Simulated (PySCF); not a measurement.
## Geometry relaxation of CH8Ge2NO2

CH8Ge2NO2, multiplicity 2, SMILES C[O][Ge]([NH2])[O][GeH3], computed with PBE0-D3(BJ)/def2-SVP geometry optimisation, gas phase (PySCF 2.14.0).

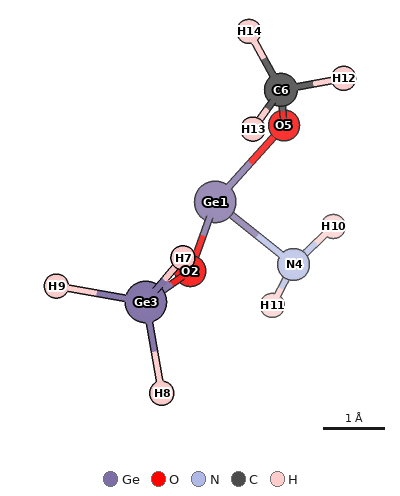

Fig. 1: The input geometry (ball-and-stick view, seen at a tilt; atoms are numbered from 1 in the order of the input). Sticks mark near contacts. Bond lengths as drawn: C–H 1.07 to 1.10 Å, C–O 1.39 Å, Ge–H 1.49 to 1.52 Å, Ge–N 1.90 Å, Ge–O 1.70 to 1.82 Å and H–N 0.99 to 1.05 Å.

### Summary

| quantity | value |
| --- | --- |
| outcome | converged |
| total energy | −4400.649157 hartree |
| ⟨S²⟩ | 0.754 |
| dipole moment | 1.61 D |
| point group | C1 |
| hardware | 1 CPU thread, shared host |
| wall time | 6 min |
| peak memory | 0.81 GiB |

### Input file
```
{"job": {"xc": "PBE0", "basis": "def2-SVP", "d3": "d3bj", "grid": 2, "kind": "geom", "shake": 0.01}, "charge": 0, "multiplicity": 2}
Ge    -0.681397     0.528125    -1.097451
O      0.911113     0.713488    -0.319141
Ge     2.477168     0.245187     0.158062
N     -1.545998     2.107112    -0.487556
O     -1.638764    -0.677509    -0.127123
C     -1.166743    -1.834152     0.477604
H      2.409335    -0.870867     1.173404
H      3.103705     1.497503     0.754270
H      3.265296    -0.205545    -1.024931
H     -2.587886     1.982392    -0.479639
H     -1.362689     2.944640    -0.989898
H     -1.727636    -1.987087     1.408356
H     -0.129558    -1.755326     0.733131
H     -1.332423    -2.702567    -0.164679
```

The first line tells a small driver script what to run in PySCF; the rest is the geometry in Å.

Run as:
```bash
OMP_NUM_THREADS=1 python <driver script> task.json out
```

### The program's output
```
step   0  E = -4400.63695726  max force = 0.038652
step   1  E = -4400.64579092  max force = 0.016373
step   2  E = -4400.64668114  max force = 0.003347
step   3  E = -4400.64694125  max force = 0.003436
step   4  E = -4400.64743344  max force = 0.007809
step   5  E = -4400.64805712  max force = 0.014044
step   6  E = -4400.64853964  max force = 0.009964
step   7  E = -4400.64905043  max force = 0.002592
step   8  E = -4400.64908345  max force = 0.001374
step   9  E = -4400.64912515  max force = 0.000627
step  10  E = -4400.64913839  max force = 0.000845
step  11  E = -4400.64915201  max force = 0.000482
step  12  E = -4400.64915658  max force = 0.000352
optimisation converged
```

### Trajectory as extended XYZ (Å, eV, eV/Å), 13 frames, from step=0 to step=12
```
14
Properties=species:S:1:pos:R:3:forces:R:3 step=0 energy=-119747.43098
Ge   -0.6814    0.5281   -1.0975   -0.4378   0.4830   1.2344
O     0.9111    0.7135   -0.3191   -1.9875   0.3531  -0.7588
Ge    2.4772    0.2452    0.1581    1.1673   0.0483   0.6830
N    -1.5460    2.1071   -0.4876   -1.2801  -1.7922   0.2915
O    -1.6388   -0.6775   -0.1271   -0.0206   0.8116  -0.6160
C    -1.1667   -1.8341    0.4776   -0.8290   0.2954  -0.2280
H     2.4093   -0.8709    1.1734   -0.0577  -0.4409   0.4311
H     3.1037    1.4975    0.7543    0.2181   0.2175   0.1931
H     3.2653   -0.2056   -1.0249    0.5369  -0.3297  -0.8112
H    -2.5879    1.9824   -0.4796    1.1378   0.0403  -0.0066
H    -1.3627    2.9446   -0.9899    0.3963   0.9727  -0.7433
H    -1.7276   -1.9871    1.4084   -0.1039  -0.1002   0.1851
H    -0.1296   -1.7553    0.7331    1.1996  -0.1098   0.2991
H    -1.3324   -2.7026   -0.1647    0.0607  -0.4490  -0.1534
14
Properties=species:S:1:pos:R:3:forces:R:3 step=1 energy=-119747.67135
Ge   -0.7164    0.5906   -0.9959    0.0664   0.1653  -0.2282
O     0.8677    0.7617   -0.2507    0.8419  -0.0661   0.3443
Ge    2.5146    0.2207    0.1978   -0.5075   0.1652  -0.1641
N    -1.6740    2.0939   -0.5328    0.1902   0.1984  -0.0954
O    -1.6456   -0.6280   -0.1096   -0.2502  -0.3731   0.2208
C    -1.1245   -1.7893    0.4662   -0.0940   0.0737  -0.0413
H     2.4090   -0.9396    1.2147   -0.0269   0.0729  -0.0522
H     3.2140    1.4455    0.8237   -0.0519  -0.0825  -0.0316
H     3.2733   -0.2528   -1.0607   -0.0546   0.0161   0.0115
H    -2.6726    1.9226   -0.5767   -0.2545  -0.0782   0.0239
H    -1.4723    2.9214   -1.0920    0.0443  -0.0392   0.0096
H    -1.6830   -2.0044    1.3922   -0.0061  -0.0197   0.0130
H    -0.0604   -1.6946    0.7393    0.0761  -0.0014   0.0085
H    -1.2364   -2.6624   -0.2014    0.0267  -0.0312  -0.0185
14
Properties=species:S:1:pos:R:3:forces:R:3 step=2 energy=-119747.69558
Ge   -0.7101    0.6015   -0.9699   -0.0014  -0.0949  -0.0354
O     0.8803    0.7852   -0.2202    0.1017   0.1042   0.1579
Ge    2.5072    0.2258    0.1976   -0.1721  -0.0121  -0.1203
N    -1.6775    2.1153   -0.5505   -0.0400  -0.0285  -0.0198
O    -1.6487   -0.6415   -0.0887   -0.0506   0.0423   0.0277
C    -1.1173   -1.8028    0.4759    0.0252   0.0445  -0.0489
H     2.3868   -0.9447    1.1926    0.0132  -0.0069   0.0164
H     3.2275    1.4243    0.8345    0.0170   0.0050   0.0106
H     3.2331   -0.2374   -1.0809    0.0096  -0.0028  -0.0054
H    -2.6819    1.9387   -0.5968    0.0539  -0.0013   0.0140
H    -1.4658    2.9279   -1.1266    0.0214  -0.0240  -0.0050
H    -1.6796   -2.0421    1.3942   -0.0050  -0.0013  -0.0024
H    -0.0546   -1.6962    0.7585    0.0130  -0.0148   0.0143
H    -1.2064   -2.6688   -0.2058    0.0142  -0.0095  -0.0037
14
Properties=species:S:1:pos:R:3:forces:R:3 step=3 energy=-119747.70266
Ge   -0.7093    0.6053   -0.9563    0.0175  -0.1390  -0.0638
O     0.8754    0.8060   -0.1944   -0.1380   0.1767   0.1127
Ge    2.4912    0.2223    0.1962    0.0553  -0.0896  -0.0699
N    -1.6846    2.1164   -0.5613   -0.0320  -0.0220  -0.0001
O    -1.6489   -0.6409   -0.0783   -0.0065   0.0897   0.0116
C    -1.1012   -1.7961    0.4817    0.0335  -0.0242  -0.0158
H     2.3684   -0.9660    1.1699    0.0163  -0.0126   0.0163
H     3.2350    1.3961    0.8518    0.0135   0.0118   0.0078
H     3.2001   -0.2239   -1.0981    0.0167  -0.0068  -0.0028
H    -2.6875    1.9348   -0.6107    0.0383   0.0150   0.0055
H    -1.4677    2.9191   -1.1484   -0.0030   0.0021  -0.0025
H    -1.6694   -2.0539    1.3916   -0.0006  -0.0042  -0.0070
H    -0.0429   -1.6752    0.7782   -0.0175   0.0016   0.0066
H    -1.1654   -2.6588   -0.2077    0.0066   0.0014   0.0013
14
Properties=species:S:1:pos:R:3:forces:R:3 step=4 energy=-119747.71605
Ge   -0.7018    0.6098   -0.9235    0.0171  -0.1370  -0.0959
O     0.8608    0.8619   -0.1204   -0.4016   0.2375   0.0873
Ge    2.4628    0.2183    0.1885    0.3778  -0.1920  -0.0100
N    -1.7038    2.1139   -0.5914    0.0096  -0.0306   0.0159
O    -1.6475   -0.6400   -0.0539    0.0682   0.1272   0.0061
C    -1.0719   -1.7840    0.5014    0.0290  -0.1100   0.0266
H     2.3478   -1.0230    1.0971    0.0010  -0.0055  -0.0013
H     3.2599    1.3272    0.8945   -0.0118   0.0172  -0.0064
H     3.1318   -0.1673   -1.1473    0.0037  -0.0078   0.0031
H    -2.7030    1.9210   -0.6521    0.0024   0.0263  -0.0120
H    -1.4767    2.8985   -1.1980   -0.0375   0.0348   0.0022
H    -1.6647   -2.0885    1.3807   -0.0047  -0.0004  -0.0163
H    -0.0323   -1.6286    0.8461   -0.0455   0.0224  -0.0025
H    -1.0680   -2.6338   -0.2077   -0.0078   0.0178   0.0032
14
Properties=species:S:1:pos:R:3:forces:R:3 step=5 energy=-119747.73302
Ge   -0.6613    0.6067   -0.8442   -0.0024  -0.0609  -0.0886
O     0.8344    0.9557    0.0675   -0.6620   0.1980   0.0564
Ge    2.4281    0.2361    0.1637    0.7222  -0.2781   0.0091
N    -1.7148    2.0927   -0.6494    0.0408  -0.0336   0.0077
O    -1.6433   -0.6431   -0.0117    0.1824   0.1531   0.0158
C    -1.0530   -1.7784    0.5492   -0.0138  -0.1908   0.0764
H     2.3569   -1.1167    0.9050   -0.0290   0.0055  -0.0186
H     3.3117    1.2146    0.9554   -0.0341   0.0265  -0.0154
H     2.9971    0.0222   -1.2562   -0.0176  -0.0071   0.0131
H    -2.7047    1.8802   -0.7554   -0.0393   0.0316  -0.0325
H    -1.4574    2.8512   -1.2758   -0.0718   0.0706   0.0089
H    -1.7219   -2.1712    1.3332   -0.0062  -0.0013  -0.0219
H    -0.0750   -1.5785    1.0266   -0.0520   0.0525  -0.0156
H    -0.9034   -2.5862   -0.1937   -0.0171   0.0338   0.0051
14
Properties=species:S:1:pos:R:3:forces:R:3 step=6 energy=-119747.74615
Ge   -0.6410    0.5977   -0.8210   -0.0054   0.0039  -0.0591
O     0.8237    0.9634    0.1387   -0.4487   0.0707   0.0424
Ge    2.4348    0.2500    0.1488    0.5124  -0.1716  -0.0010
N    -1.7121    2.0765   -0.6707    0.0447  -0.0251  -0.0060
O    -1.6397   -0.6467   -0.0043    0.1474   0.0924   0.0328
C    -1.0648   -1.7822    0.5740   -0.0205  -0.1300   0.0589
H     2.3923   -1.1473    0.8049   -0.0327   0.0109  -0.0157
H     3.3263    1.1890    0.9782   -0.0357   0.0201  -0.0155
H     2.9683    0.1294   -1.2952   -0.0178  -0.0024   0.0107
H    -2.6978    1.8594   -0.8022   -0.0395   0.0166  -0.0273
H    -1.4446    2.8390   -1.2882   -0.0547   0.0510   0.0104
H    -1.7745   -2.1991    1.3078   -0.0059   0.0003  -0.0206
H    -0.1232   -1.5693    1.1139   -0.0337   0.0396  -0.0129
H    -0.8545   -2.5743   -0.1707   -0.0099   0.0234   0.0030
14
Properties=species:S:1:pos:R:3:forces:R:3 step=7 energy=-119747.76005
Ge   -0.6144    0.5771   -0.8112    0.0005   0.0571  -0.0096
O     0.8097    0.9257    0.2127    0.1333  -0.0988  -0.0114
Ge    2.4690    0.2697    0.1233   -0.1044   0.0534   0.0098
N    -1.7069    2.0464   -0.6980   -0.0008   0.0149  -0.0224
O    -1.6294   -0.6562   -0.0093   -0.0098  -0.0418   0.0329
C    -1.0953   -1.7885    0.6154   -0.0147   0.0502  -0.0054
H     2.4712   -1.1856    0.6356   -0.0067   0.0078   0.0025
H     3.3254    1.1681    1.0277   -0.0081   0.0030  -0.0036
H     2.9700    0.3110   -1.3349   -0.0016   0.0045  -0.0004
H    -2.6864    1.8254   -0.8695   -0.0012  -0.0142   0.0038
H    -1.4346    2.8340   -1.2818    0.0045  -0.0113   0.0071
H    -1.8699   -2.2239    1.2672   -0.0060  -0.0062  -0.0057
H    -0.2204   -1.5509    1.2476    0.0032  -0.0091   0.0031
H    -0.7946   -2.5671   -0.1107    0.0118  -0.0094  -0.0008
14
Properties=species:S:1:pos:R:3:forces:R:3 step=8 energy=-119747.76095
Ge   -0.6122    0.5743   -0.8117   -0.0037   0.0282  -0.0014
O     0.8121    0.9153    0.2144    0.0699  -0.0707  -0.0122
Ge    2.4735    0.2721    0.1194   -0.0664   0.0410   0.0090
N    -1.7038    2.0442   -0.6991    0.0001   0.0099  -0.0123
O    -1.6314   -0.6586   -0.0126    0.0001  -0.0148   0.0200
C    -1.1021   -1.7883    0.6199   -0.0128   0.0275  -0.0087
H     2.4838   -1.1876    0.6183   -0.0018   0.0023   0.0019
H     3.3208    1.1690    1.0335    0.0011   0.0008  -0.0017
H     2.9755    0.3321   -1.3378    0.0001   0.0012   0.0007
H    -2.6828    1.8225   -0.8724   -0.0008  -0.0097   0.0037
H    -1.4302    2.8322   -1.2813    0.0034  -0.0056   0.0007
H    -1.8850   -2.2272    1.2595   -0.0034  -0.0051  -0.0042
H    -0.2375   -1.5485    1.2651    0.0050  -0.0004   0.0041
H    -0.7873   -2.5663   -0.1013    0.0093  -0.0045   0.0005
14
Properties=species:S:1:pos:R:3:forces:R:3 step=9 energy=-119747.76208
Ge   -0.6095    0.5648   -0.8153   -0.0040  -0.0115  -0.0006
O     0.8135    0.8830    0.2191   -0.0322  -0.0095  -0.0032
Ge    2.4829    0.2760    0.1108    0.0059   0.0103   0.0049
N    -1.6968    2.0380   -0.7040    0.0009   0.0026   0.0059
O    -1.6380   -0.6655   -0.0230   -0.0104   0.0244  -0.0080
C    -1.1170   -1.7844    0.6325    0.0150  -0.0152   0.0019
H     2.5170   -1.1964    0.5682    0.0064  -0.0039   0.0019
H     3.3088    1.1638    1.0529    0.0093  -0.0030   0.0006
H     2.9879    0.3887   -1.3422    0.0030  -0.0025  -0.0009
H    -2.6754    1.8158   -0.8795    0.0048   0.0022   0.0039
H    -1.4203    2.8264   -1.2839   -0.0016  -0.0008  -0.0097
H    -1.9193   -2.2385    1.2366    0.0008   0.0005  -0.0028
H    -0.2852   -1.5287    1.3140    0.0001   0.0030   0.0043
H    -0.7554   -2.5576   -0.0723    0.0020   0.0035   0.0017
14
Properties=species:S:1:pos:R:3:forces:R:3 step=10 energy=-119747.76244
Ge   -0.6092    0.5578   -0.8169   -0.0012  -0.0155  -0.0006
O     0.8102    0.8643    0.2255   -0.0435   0.0056  -0.0012
Ge    2.4855    0.2785    0.1067    0.0248  -0.0014   0.0020
N    -1.6921    2.0345   -0.7087    0.0046   0.0018   0.0107
O    -1.6430   -0.6704   -0.0289   -0.0119   0.0261  -0.0133
C    -1.1230   -1.7815    0.6404    0.0196  -0.0252   0.0081
H     2.5363   -1.2017    0.5372    0.0052  -0.0030   0.0016
H     3.3030    1.1574    1.0643    0.0069  -0.0017   0.0016
H     2.9895    0.4230   -1.3439    0.0016  -0.0024  -0.0003
H    -2.6713    1.8137   -0.8831    0.0005   0.0041   0.0026
H    -1.4140    2.8207   -1.2906   -0.0035   0.0000  -0.0116
H    -1.9350   -2.2492    1.2206    0.0008   0.0012  -0.0013
H    -0.3148   -1.5132    1.3452   -0.0034   0.0050   0.0004
H    -0.7288   -2.5486   -0.0538   -0.0005   0.0054   0.0013
14
Properties=species:S:1:pos:R:3:forces:R:3 step=11 energy=-119747.76281
Ge   -0.6132    0.5487   -0.8251    0.0081  -0.0093  -0.0049
O     0.8047    0.8375    0.2236   -0.0248   0.0153   0.0076
Ge    2.4886    0.2775    0.1040    0.0204  -0.0093  -0.0053
N    -1.6878    2.0320   -0.7143    0.0078   0.0019   0.0102
O    -1.6510   -0.6770   -0.0398   -0.0140   0.0120  -0.0109
C    -1.1274   -1.7750    0.6491    0.0165  -0.0190   0.0104
H     2.5589   -1.2091    0.5094    0.0008   0.0005   0.0013
H     3.2918    1.1499    1.0799   -0.0010   0.0003   0.0009
H     2.9980    0.4534   -1.3414   -0.0008  -0.0012   0.0006
H    -2.6693    1.8145   -0.8789   -0.0026   0.0021   0.0020
H    -1.4116    2.8130   -1.3044   -0.0041  -0.0010  -0.0101
H    -1.9476   -2.2623    1.2008   -0.0001   0.0021  -0.0009
H    -0.3509   -1.4851    1.3805   -0.0047   0.0024  -0.0016
H    -0.6899   -2.5326   -0.0294   -0.0016   0.0033   0.0007
14
Properties=species:S:1:pos:R:3:forces:R:3 step=12 energy=-119747.76294
Ge   -0.6121    0.5426   -0.8256    0.0027   0.0014   0.0002
O     0.7998    0.8265    0.2326   -0.0088   0.0080   0.0008
Ge    2.4877    0.2794    0.1020    0.0181  -0.0096  -0.0003
N    -1.6827    2.0293   -0.7198    0.0044   0.0026   0.0031
O    -1.6549   -0.6819   -0.0452   -0.0017   0.0012  -0.0075
C    -1.1292   -1.7726    0.6551    0.0029  -0.0066   0.0082
H     2.5706   -1.2110    0.4909   -0.0020   0.0015   0.0002
H     3.2884    1.1459    1.0853   -0.0028   0.0018   0.0002
H     2.9918    0.4747   -1.3428   -0.0018  -0.0006   0.0012
H    -2.6657    1.8133   -0.8781   -0.0027  -0.0008   0.0013
H    -1.4076    2.8047   -1.3178   -0.0046  -0.0010  -0.0060
H    -1.9547   -2.2753    1.1845   -0.0006   0.0002   0.0000
H    -0.3771   -1.4695    1.4061   -0.0020   0.0005  -0.0019
H    -0.6610   -2.5207   -0.0132   -0.0010   0.0013   0.0005
```

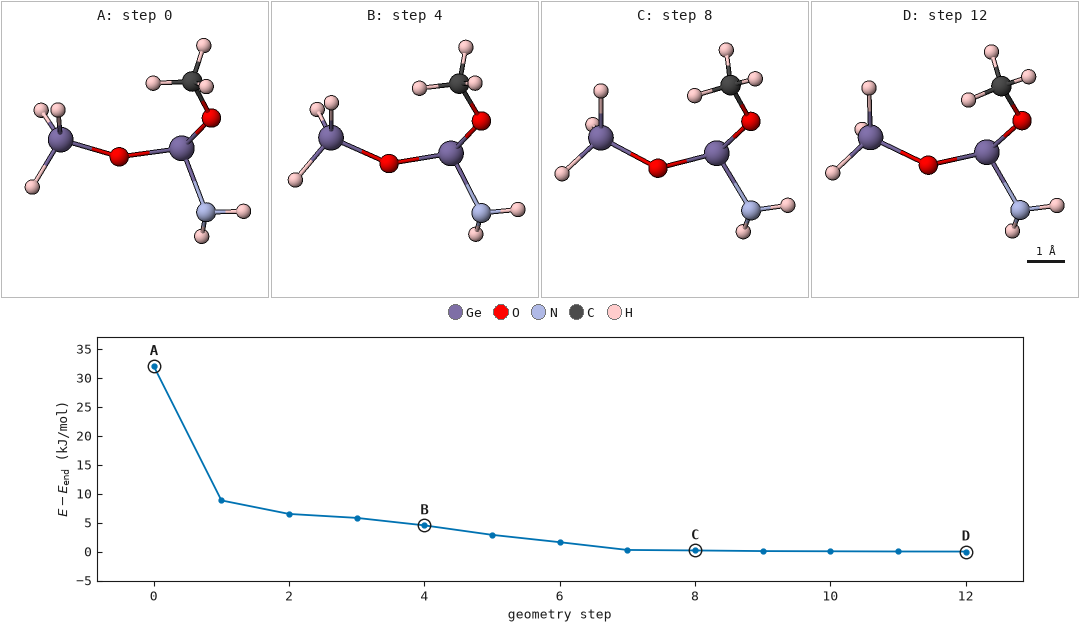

Fig. 2: Frames of the relaxation (ball-and-stick view, seen at a tilt) above the curves, on which the letters mark them (steps are counted from 0).

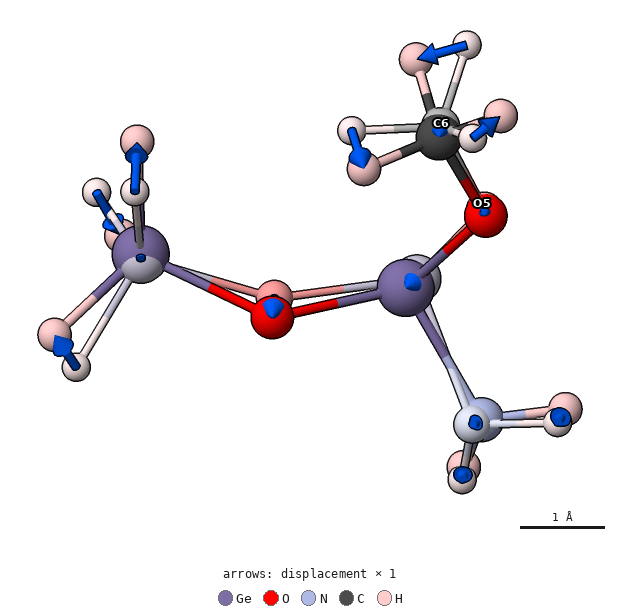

Fig. 3: Start (faint) and end (solid) with the displacements as blue arrows, at true length (ball-and-stick view, seen at a tilt). The two geometries are laid on each other by the best rigid fit. The atom that moves furthest after the best rigid fit is H7 (0.84 Å). Largest moves by element: H 0.84 Å, O 0.57 Å, Ge 0.30 Å, N 0.21 Å, C 0.18 Å. Among the contacts that change: O2–Ge3 1.703 → 1.779 Å, Ge1–N4 1.901 → 1.835 Å, Ge3–H9 1.491 → 1.543 Å, C6–H13 1.071 → 1.105 Å. Among the angles that change: Ge1–O2–Ge3 156.3° → 131.1°, O2–Ge1–N4 100.4° → 107.3°, Ge1–O5–C6 127.3° → 122.2°. The energy falls by 32.0 kJ/mol in 12 geometry steps. Largest force component: 2 eV/Å at the start, 0.018 eV/Å at the end. (Atoms are counted from 1 in the order of the input.)

Hardware: one thread of Arm Neoverse V2. The machine was shared with other jobs.
